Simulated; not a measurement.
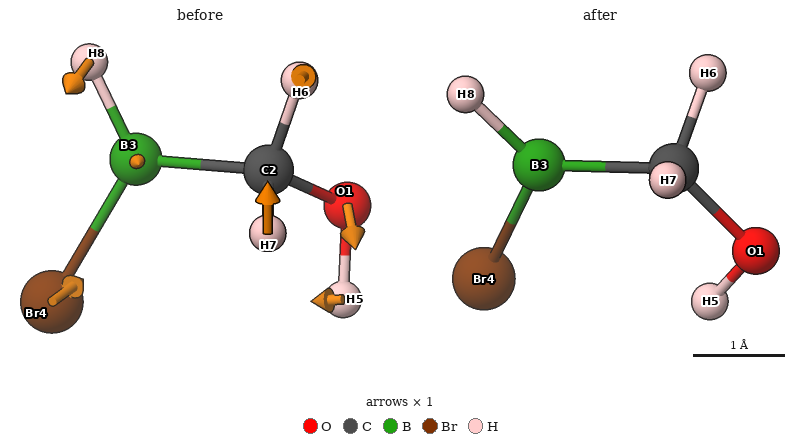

The structure of CH4BBrO (coarse preliminary run) before (left) and after (right) a relaxation, at one scale. The orange arrows give the displacements, at their true length.

The picture is a ball-and-stick view, seen at a tilt.

The start comes from a force field.

Level of theory: RKS PBE-D4/def2-SVP.

Input file:
```yaml
crystal:
  periodic: [false, false, false]
  atoms:
    - {symbol: O, position_ang: [-0.324700, 1.405500, 0.155000]}
    - {symbol: C, position_ang: [0.519400, 0.370500, 0.154100]}
    - {symbol: B, position_ang: [-0.304900, -1.000400, 0.231100]}
    - {symbol: Br, position_ang: [-1.427500, -1.545900, -1.236800]}
    - {symbol: H, position_ang: [-0.672700, 1.557100, -0.813900]}
    - {symbol: H, position_ang: [1.179500, 0.479500, 1.043600]}
    - {symbol: H, position_ang: [1.192200, 0.380100, -0.750300]}
    - {symbol: H, position_ang: [-0.069200, -1.703500, 1.161400]}
basis:
  gaussian: {orbitals: def2-SVP}
hamiltonian: {xc: pbe, dispersion: d4}
relax: {f_tol: 0.03, max_steps: 200}
```

Launched with:
```bash
dft run in.yaml --threads 2 --pin off --events-out ev --progress --plain --max-ram 4352MiB
```

What changed between the two?

The energy falls by 14.2 kcal/mol in 13 geometry steps. The largest force component goes from 3.8 to 0.013 eV/Å. The atom that moves furthest after the best rigid fit is Br4 (0.71 Å). Largest moves by element: Br 0.71 Å, H 0.70 Å, O 0.61 Å, B 0.17 Å, C 0.06 Å. Some distances before and after: O1–C2 1.336 → 1.403 Å, O1–H5 1.041 → 0.978 Å, C2–B3 1.601 → 1.557 Å, B3–H8 1.190 → 1.212 Å. Among the angles between lasting bonds that change: O1–C2–B3 109.8° → 120.9°, C2–B3–H8 116.2° → 123.1°, B3–C2–H7 110.7° → 104.0°. Among other motions, groups turn about O1–C2 by about 75°, C2–B3 by about 60°.

The run behind this (8 atoms in its input) needed 27 s on 2 threads of Arm Neoverse V1. The host was shared, and the program was a development build.
